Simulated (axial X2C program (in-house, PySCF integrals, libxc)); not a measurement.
**Relativistic diatomic calculation, with input and output: YSr**

System: YSr, single determinant with Ω = 3/2 (not the lowest found).
Method: PBE0, two-component X2C with atomic mean-field Coulomb and Gaunt terms, Y dyall-cv3z, Sr dyall-cv3z (cores contracted) (axial X2C program (in-house, PySCF integrals, libxc)).

Results in brief:

```tsv
quantity	value
outcome	converged
bond length rₑ	3.295 Å
ωₑ	125.2 cm⁻¹
energy at the minimum	−6561.17065 hartree
depth below the fragments	0.26 eV
hardware	1 thread of AMD EPYC (Zen 5), 24 GiB of memory available, shared host
wall time	27 s
peak memory	0.79 GiB
```

Remarks:

To bear in mind: 7 of the 10 points asked for were kept.

The input:
```
{"zs": [39, 38], "q": 0, "bas": ["dyall-cv3z", "dyall-cv3z"], "levels": ["PBE0", "HF", "BLYP"], "cc": true, "r0": 3.48, "thr": -1.0, "nmax": 90, "npts": 10, "nst": 2, "ntry": 6}
```

The line is the task of a batch: nuclear charges, charge, bases, the levels to run, a first guess of the distance and further settings. This report covers PBE0 with spin-orbit coupling. The log is that of the reference distance 3.278 Å, started from orbitals converged before.

Launched within a batch (the task file carries these settings):
```bash
python <driver script> task.json out
```

The program's output:
```
two-component X2C + atomic mean field  PBE0
basis functions 294  fitting functions 1419  grid points 5807
iter        total energy     max residual
   1      -6561.170638173     6.78e-05
   2      -6561.170638328     4.50e-05
   3      -6561.170638487     7.49e-05
   4      -6561.170638519     2.44e-05
   5      -6561.170638533     1.42e-05
   6      -6561.170638542     1.85e-05
converged
one-electron -9547.29195837  Coulomb 2965.36152667  exact exchange -53.08194427  xc functional -162.60997652  nuclear repulsion 239.24363227  atomic mean-field constant -2.79191833
```

The points of the curve:

| R (Å) | E (hartree) | dipole (D; origin at the first atom, positive when the second is positive) | highest filled (eV) | lowest empty (eV) |
| --- | --- | --- | --- | --- |
| 2.983 | −6561.164874 | 0.79 | −3.37 | −1.85 |
| 3.081 | −6561.168124 | 0.82 | −3.40 | −1.89 |
| 3.180 | −6561.169966 | 0.82 | −3.43 | −1.92 |
| 3.278 | −6561.170639 | 0.80 | −3.47 | −1.95 |
| 3.393 | −6561.170244 | 0.76 | −3.51 | −1.98 |
| 3.507 | −6561.168893 | 0.71 | −3.42 | −2.01 |
| 3.655 | −6561.166237 | 0.65 | −3.33 | −2.04 |

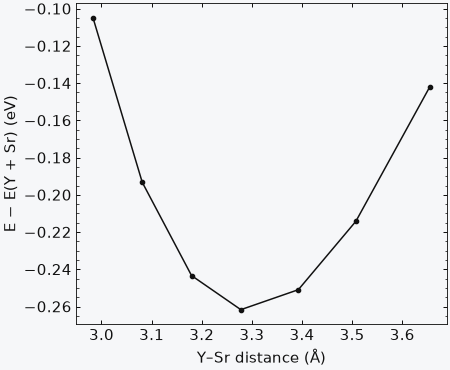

*Energy at 7 bond lengths, for one set of occupations held fixed; the line joins the points.*

A polynomial of degree 5 through 7 points gives rₑ = 3.295 Å, ωₑ = 125.2 cm⁻¹, ωₑxₑ = 0.38 cm⁻¹ and Bₑ = 0.03512 cm⁻¹. The minimum lies 0.26 eV below Y + Sr, each computed as one determinant at the same level.

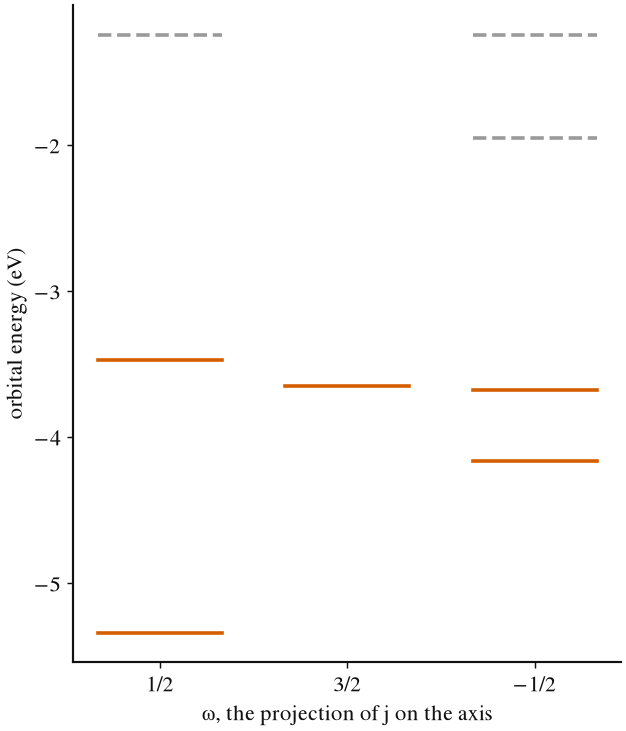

*Orbital energies near the frontier at 3.28 Å, filled (solid) and empty (dashed).*

The highest filled spinor (1/2; 29 % Sr s, 27 % Y p) lies at −3.47 eV, the lowest empty one (−1/2; 28 % Sr s, 26 % Y p) at −1.95 eV.
